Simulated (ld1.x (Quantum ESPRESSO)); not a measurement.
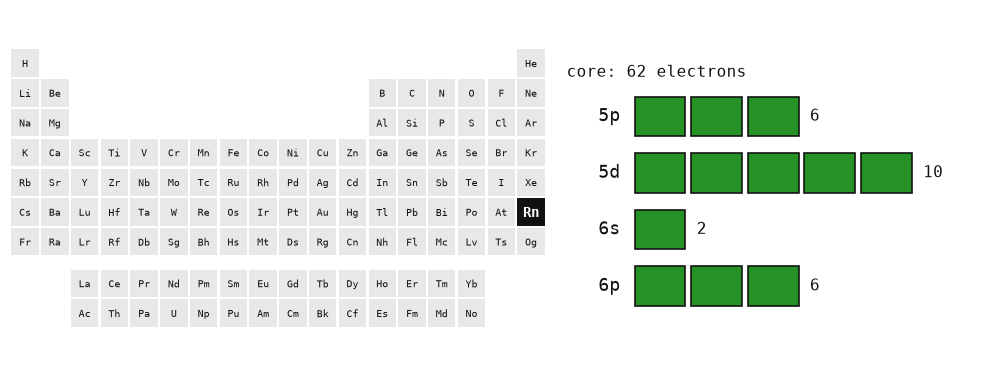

Left, the place of radon in the periodic table; right, the valence shells of the reference configuration: a box for each of the 2l + 1 orbitals, shaded by the share of the shell that is filled, with the electron count at the right.

# Rn: pseudopotential generation (part 1 of 2)

System: radon (Rn, Z = 86), core [Kr] 4d10 4f14 5s2, reference valence 5p6 5d10 6s2 6p6, valence charge 24.
Method: TM potential, PBE, scalar-relativistic, made with ld1.x (Quantum ESPRESSO) 7.5.

**Output**
```
     Program LD1 v.7.5
     --------------------------- All-electron run ----------------------------

     Rn
     scalar relativistic calculation

     atomic number is 86.00
     dft =PBE   lsd =0 sic =0 latt =0  beta=0.20 tr2=1.0E-14
     Exchange-correlation= PBE
                           (   1   4   3   4   0   0   0)
     mesh =1285 r(mesh) =  99.05277 a.u. xmin = -7.00 dx = 0.01250
     1 Ry =  13.60569312 eV, c = 137.03599908

     n l     nl                  e(Ry)          e(Ha)          e(eV)
     1 0     1S 1( 2.00)     -7250.8474     -3625.4237    -98652.8048
     2 0     2S 1( 2.00)     -1320.3284      -660.1642    -17963.9834
     2 1     2P 1( 6.00)     -1119.0420      -559.5210    -15225.3414
     3 0     3S 1( 2.00)      -323.8099      -161.9049     -4405.6580
     3 1     3P 1( 6.00)      -266.9205      -133.4603     -3631.6391
     4 0     4S 1( 2.00)       -77.1978       -38.5989     -1050.3295
     4 1     4P 1( 6.00)       -58.5804       -29.2902      -797.0274
     3 2     3D 1(10.00)      -212.5576      -106.2788     -2891.9934
     5 0     5S 1( 2.00)       -14.8207        -7.4103      -201.6453
     5 1     5P 1( 6.00)        -9.3917        -4.6958      -127.7804
     4 2     4D 1(10.00)       -38.1697       -19.0848      -519.3251
     4 3     4F 1(14.00)       -15.9245        -7.9623      -216.6643
     5 2     5D 1(10.00)        -3.4005        -1.7002       -46.2660
     6 0     6S 1( 2.00)        -1.6081        -0.8040       -21.8787
     6 1     6P 1( 6.00)        -0.5670        -0.2835        -7.7151

     final scf error:  1.4E-15 reached in  26 iterations

     Etot =  -47113.202978 Ry,  -23556.601489 Ha, -641007.781760 eV

     Ekin =   54073.064525 Ry,   27036.532263 Ha,  735701.522153 eV
     Encl = -118251.269347 Ry,  -59125.634674 Ha,-1608890.482141 eV
     Eh   =   17904.137059 Ry,    8952.068529 Ha,  243598.194452 eV
     Exc  =    -839.135215 Ry,    -419.567608 Ha,  -11417.016224 eV

     normalization and overlap integrals

     s(1S/1S) =  1.000000  <r> =   0.0150  <r2> =    0.0003  r(max) =   0.0092
     s(2S/2S) =  1.000000  <r> =   0.0632  <r2> =    0.0047  r(max) =   0.0534
     s(2P/2P) =  1.000000  <r> =   0.0580  <r2> =    0.0041  r(max) =   0.0449
     s(3S/3S) =  1.000000  <r> =   0.1631  <r2> =    0.0304  r(max) =   0.1508
     s(3P/3P) =  1.000000  <r> =   0.1660  <r2> =    0.0320  r(max) =   0.1527
     s(4S/4S) =  1.000000  <r> =   0.3565  <r2> =    0.1434  r(max) =   0.3356
     s(4P/4P) =  1.000000  <r> =   0.3817  <r2> =    0.1654  r(max) =   0.3572
     s(3D/3D) =  1.000000  <r> =   0.1506  <r2> =    0.0265  r(max) =   0.1235
     s(5S/5S) =  1.000000  <r> =   0.7687  <r2> =    0.6608  r(max) =   0.7194
     s(5P/5P) =  1.000000  <r> =   0.8707  <r2> =    0.8521  r(max) =   0.8051
     s(4D/4D) =  1.000000  <r> =   0.3987  <r2> =    0.1832  r(max) =   0.3617
     s(4F/4F) =  1.000000  <r> =   0.4072  <r2> =    0.1963  r(max) =   0.3192
     s(5D/5D) =  1.000000  <r> =   1.0766  <r2> =    1.3274  r(max) =   0.9353
     s(6S/6S) =  1.000000  <r> =   1.8635  <r2> =    3.9096  r(max) =   1.6416
     s(6P/6P) =  1.000000  <r> =   2.4794  <r2> =    7.0557  r(max) =   2.0558

     ------------------------ End of All-electron run ------------------------

     --------------------- Generating NC pseudopotential ---------------------

      Generating local potential from pseudized AE potential:
      Matching radius rcloc =   1.2000

      Local pseudo, rcloc= 1.186 Estimated cut-off energy=    17.86 Ry

      Computing core charge for nlcc:

       r > 1.06 : true rho core
       r < 1.06 : rho core = a sin(br)/r    a=   4.63  b=   2.59

      Integrated core pseudo-charge :   8.04

      Wfc   6S  rcut= 1.247  Using Troullier-Martins method

      Wfc   5P  rcut= 1.100  Using Troullier-Martins method

      Wfc   5D  rcut= 1.100  Using Troullier-Martins method

     ------------------- End of pseudopotential generation -------------------

     --------------------------- All-electron run ----------------------------

     Rn
     scalar relativistic calculation

     atomic number is 86.00
     dft =PBE   lsd =0 sic =0 latt =0  beta=0.20 tr2=1.0E-14
     Exchange-correlation= PBE
                           (   1   4   3   4   0   0   0)
     mesh =1285 r(mesh) =  99.05277 a.u. xmin = -7.00 dx = 0.01250
     1 Ry =  13.60569312 eV, c = 137.03599908

     n l     nl                  e(Ry)          e(Ha)          e(eV)
     1 0     1S 1( 2.00)     -7250.8474     -3625.4237    -98652.8048
     2 0     2S 1( 2.00)     -1320.3284      -660.1642    -17963.9834
     2 1     2P 1( 6.00)     -1119.0420      -559.5210    -15225.3414
     3 0     3S 1( 2.00)      -323.8099      -161.9049     -4405.6580
     3 1     3P 1( 6.00)      -266.9205      -133.4603     -3631.6391
     4 0     4S 1( 2.00)       -77.1978       -38.5989     -1050.3295
     4 1     4P 1( 6.00)       -58.5804       -29.2902      -797.0274
     3 2     3D 1(10.00)      -212.5576      -106.2788     -2891.9934
     5 0     5S 1( 2.00)       -14.8207        -7.4103      -201.6453
     5 1     5P 1( 6.00)        -9.3917        -4.6958      -127.7804
     4 2     4D 1(10.00)       -38.1697       -19.0848      -519.3251
     4 3     4F 1(14.00)       -15.9245        -7.9623      -216.6643
     5 2     5D 1(10.00)        -3.4005        -1.7002       -46.2660
     6 0     6S 1( 2.00)        -1.6081        -0.8040       -21.8787
     6 1     6P 1( 6.00)        -0.5670        -0.2835        -7.7151

     final scf error:  1.4E-15 reached in  26 iterations

     Etot =  -47113.202978 Ry,  -23556.601489 Ha, -641007.781760 eV

     Ekin =   54073.064525 Ry,   27036.532263 Ha,  735701.522153 eV
     Encl = -118251.269347 Ry,  -59125.634674 Ha,-1608890.482141 eV
     Eh   =   17904.137059 Ry,    8952.068529 Ha,  243598.194452 eV
     Exc  =    -839.135215 Ry,    -419.567608 Ha,  -11417.016224 eV

     normalization and overlap integrals

     s(1S/1S) =  1.000000  <r> =   0.0150  <r2> =    0.0003  r(max) =   0.0092
     s(2S/2S) =  1.000000  <r> =   0.0632  <r2> =    0.0047  r(max) =   0.0534
     s(2P/2P) =  1.000000  <r> =   0.0580  <r2> =    0.0041  r(max) =   0.0449
     s(3S/3S) =  1.000000  <r> =   0.1631  <r2> =    0.0304  r(max) =   0.1508
     s(3P/3P) =  1.000000  <r> =   0.1660  <r2> =    0.0320  r(max) =   0.1527
     s(4S/4S) =  1.000000  <r> =   0.3565  <r2> =    0.1434  r(max) =   0.3356
     s(4P/4P) =  1.000000  <r> =   0.3817  <r2> =    0.1654  r(max) =   0.3572
     s(3D/3D) =  1.000000  <r> =   0.1506  <r2> =    0.0265  r(max) =   0.1235
     s(5S/5S) =  1.000000  <r> =   0.7687  <r2> =    0.6608  r(max) =   0.7194
     s(5P/5P) =  1.000000  <r> =   0.8707  <r2> =    0.8521  r(max) =   0.8051
     s(4D/4D) =  1.000000  <r> =   0.3987  <r2> =    0.1832  r(max) =   0.3617
     s(4F/4F) =  1.000000  <r> =   0.4072  <r2> =    0.1963  r(max) =   0.3192
     s(5D/5D) =  1.000000  <r> =   1.0766  <r2> =    1.3274  r(max) =   0.9353
     s(6S/6S) =  1.000000  <r> =   1.8635  <r2> =    3.9096  r(max) =   1.6416
     s(6P/6P) =  1.000000  <r> =   2.4794  <r2> =    7.0557  r(max) =   2.0558

     ------------------------ End of All-electron run ------------------------

     Computing logarithmic derivative in   1.35246
     Computing logarithmic derivative in   1.35246
     Computing the partial wave expansion
     R is outside the sphere for l=    0 j= 0.00
     R is outside the sphere for l=    1 j= 0.00
     R is outside the sphere for l=    2 j= 0.00

     ---------------------- Testing the pseudopotential ----------------------

     Rn
     scalar relativistic calculation

     atomic number is 86.00   valence charge is 24.00
     dft =PBE   lsd =0 sic =0 latt =0  beta=0.20 tr2=1.0E-14
     mesh =1285 r(mesh) =  99.05277 xmin = -7.00 dx = 0.01250

     n l     nl             e AE (Ry)        e PS (Ry)    De AE-PS (Ry)
     2 1     5P   1( 6.00)       -9.39169       -9.39179        0.00010
     3 2     5D   1(10.00)       -3.40048       -3.40053        0.00005
     1 0     6S   1( 2.00)       -1.60805       -1.60801       -0.00005
     3 1     6P   1( 6.00)       -0.56705       -0.58112        0.01407  !

     eps = 4.7E-15  iter = 23

     Etot =  -47113.202978 Ry,  -23556.601489 Ha, -641007.781760 eV
     Etotps =  -474.955396 Ry,    -237.477698 Ha,   -6462.097370 eV

     Ekin =     159.985790 Ry,      79.992895 Ha,    2176.717568 eV
     Encl =   -1010.556882 Ry,    -505.278441 Ha,  -13749.326814 eV
     Ehrt =     380.174837 Ry,     190.087418 Ha,    5172.542164 eV
     Ecxc =     -46.861262 Ry,     -23.430631 Ha,    -637.579951 eV
     (Ecc =      -6.126471 Ry,      -3.063236 Ha,     -83.354884 eV)
     Epseu=      42.302120 Ry,      21.151060 Ha,     575.549662 eV

     ---------------------- End of pseudopotential test ----------------------
```

**Output of the test run (extracts)**
```
     ---------------------- Testing the pseudopotential ----------------------

     Rn
     scalar relativistic calculation

     atomic number is 86.00   valence charge is 24.00
     dft =PBE   lsd =0 sic =0 latt =0  beta=0.20 tr2=1.0E-14
     mesh =1285 r(mesh) =  99.05277 xmin = -7.00 dx = 0.01250

     n l     nl             e AE (Ry)        e PS (Ry)    De AE-PS (Ry)
     2 1     5P   1( 6.00)       -9.39169       -9.39179        0.00010
     3 2     5D   1(10.00)       -3.40048       -3.40053        0.00005
     1 0     6S   1( 2.00)       -1.60805       -1.60801       -0.00005
     3 1     6P   1( 6.00)       -0.56705       -0.58112        0.01407  !

     eps = 6.9E-15  iter = 21

     Etot =  -47113.202978 Ry,  -23556.601489 Ha, -641007.781761 eV
     Etotps =  -474.955398 Ry,    -237.477699 Ha,   -6462.097396 eV

     Ekin =     159.985788 Ry,      79.992894 Ha,    2176.717539 eV
     Encl =   -1010.556879 Ry,    -505.278440 Ha,  -13749.326785 eV
     Ehrt =     380.174835 Ry,     190.087418 Ha,    5172.542139 eV
     Ecxc =     -46.861262 Ry,     -23.430631 Ha,    -637.579949 eV
     (Ecc =      -6.126471 Ry,      -3.063236 Ha,     -83.354884 eV)
     Epseu=      42.302120 Ry,      21.151060 Ha,     575.549661 eV

     ---------------------- End of pseudopotential test ----------------------

     ---------------------- Testing the pseudopotential ----------------------

     Rn
     scalar relativistic calculation

     atomic number is 86.00   valence charge is 24.00
     dft =PBE   lsd =0 sic =0 latt =0  beta=0.20 tr2=1.0E-14
     mesh =1285 r(mesh) =  99.05277 xmin = -7.00 dx = 0.01250

     n l     nl             e AE (Ry)        e PS (Ry)    De AE-PS (Ry)
     2 1     5P   1( 6.00)      -10.08314      -10.09952        0.01638  !
     3 2     5D   1(10.00)       -4.08913       -4.10455        0.01542  !
     1 0     6S   1( 2.00)       -2.26241       -2.27796        0.01555  !
     3 1     6P   1( 5.00)       -1.17196       -1.20563        0.03366  !

     eps = 5.6E-15  iter = 19

     Etot =  -47112.339363 Ry,  -23556.169681 Ha, -640996.031674 eV
     Etotps =  -474.067631 Ry,    -237.033815 Ha,   -6450.018706 eV
     dEtot_ae =       0.863615 Ry
     dEtot_ps =       0.887767 Ry,   Delta E=      -0.024152 Ry

     Ekin =     159.324832 Ry,      79.662416 Ha,    2167.724765 eV
     Encl =    -993.594785 Ry,    -496.797393 Ha,  -13518.545736 eV
     Ehrt =     363.991408 Ry,     181.995704 Ha,    4952.355397 eV
     Ecxc =     -46.110283 Ry,     -23.055142 Ha,    -627.362363 eV
     (Ecc =      -6.126471 Ry,      -3.063236 Ha,     -83.354884 eV)
     Epseu=      42.321198 Ry,      21.160599 Ha,     575.809230 eV

     ---------------------- End of pseudopotential test ----------------------

     ---------------------- Testing the pseudopotential ----------------------

     Rn
     scalar relativistic calculation

     atomic number is 86.00   valence charge is 24.00
     dft =PBE   lsd =0 sic =0 latt =0  beta=0.20 tr2=1.0E-14
     mesh =1285 r(mesh) =  99.05277 xmin = -7.00 dx = 0.01250

     n l     nl             e AE (Ry)        e PS (Ry)    De AE-PS (Ry)
     2 1     5P   1( 6.00)      -10.85515      -10.88708        0.03193  !
     3 2     5D   1(10.00)       -4.85594       -4.88580        0.02987  !
     1 0     6S   1( 2.00)       -2.97917       -3.01115        0.03198  !
     3 1     6P   1( 4.00)       -1.83411       -1.88944        0.05533  !

     eps = 3.9E-15  iter = 20

     Etot =  -47110.841287 Ry,  -23555.420644 Ha, -640975.649324 eV
     Etotps =  -472.524460 Ry,    -236.262230 Ha,   -6429.022794 eV
     dEtot_ae =       2.361691 Ry
     dEtot_ps =       2.430938 Ry,   Delta E=      -0.069248 Ry

     Ekin =     158.308021 Ry,      79.154011 Ha,    2153.890356 eV
     Encl =    -974.651383 Ry,    -487.325691 Ha,  -13260.807616 eV
     Ehrt =     346.772812 Ry,     173.386406 Ha,    4718.084464 eV
     Ecxc =     -45.257305 Ry,     -22.628652 Ha,    -615.757001 eV
     (Ecc =      -6.126471 Ry,      -3.063236 Ha,     -83.354884 eV)
     Epseu=      42.303394 Ry,      21.151697 Ha,     575.567003 eV

     ---------------------- End of pseudopotential test ----------------------

     ---------------------- Testing the pseudopotential ----------------------

     Rn
     scalar relativistic calculation

     atomic number is 86.00   valence charge is 24.00
     dft =PBE   lsd =0 sic =0 latt =0  beta=0.20 tr2=1.0E-14
     mesh =1285 r(mesh) =  99.05277 xmin = -7.00 dx = 0.01250

     n l     nl             e AE (Ry)        e PS (Ry)    De AE-PS (Ry)
     2 1     5P   1( 6.00)      -11.69377      -11.74068        0.04690  !
     3 2     5D   1(10.00)       -5.68669       -5.73028        0.04359  !
     1 0     6S   1( 2.00)       -3.74482       -3.79464        0.04982  !
     3 1     6P   1( 3.00)       -2.54157       -2.62114        0.07958  !

     eps = 5.9E-15  iter = 19

     Etot =  -47108.658010 Ry,  -23554.329005 Ha, -640945.944313 eV
     Etotps =  -470.272802 Ry,    -235.136401 Ha,   -6398.387422 eV
     dEtot_ae =       4.544969 Ry
     dEtot_ps =       4.682597 Ry,   Delta E=      -0.137628 Ry

     Ekin =     156.931399 Ry,      78.465700 Ha,    2135.160457 eV
     Encl =    -954.042290 Ry,    -477.021145 Ha,  -12980.406622 eV
     Ehrt =     328.931512 Ry,     164.465756 Ha,    4475.341207 eV
     Ecxc =     -44.329532 Ry,     -22.164766 Ha,    -603.134012 eV
     (Ecc =      -6.126471 Ry,      -3.063236 Ha,     -83.354884 eV)
     Epseu=      42.236110 Ry,      21.118055 Ha,     574.651549 eV

     ---------------------- End of pseudopotential test ----------------------
```

(Continued in part 2.) Outcome of the run: generated, with a ghost state; the pseudo-atom misses its reference levels by up to 0.19 eV (6p, which has no pseudo-wave of its own).

Time and hardware: the run behind this took 1.5 s on one thread (processor not recorded).
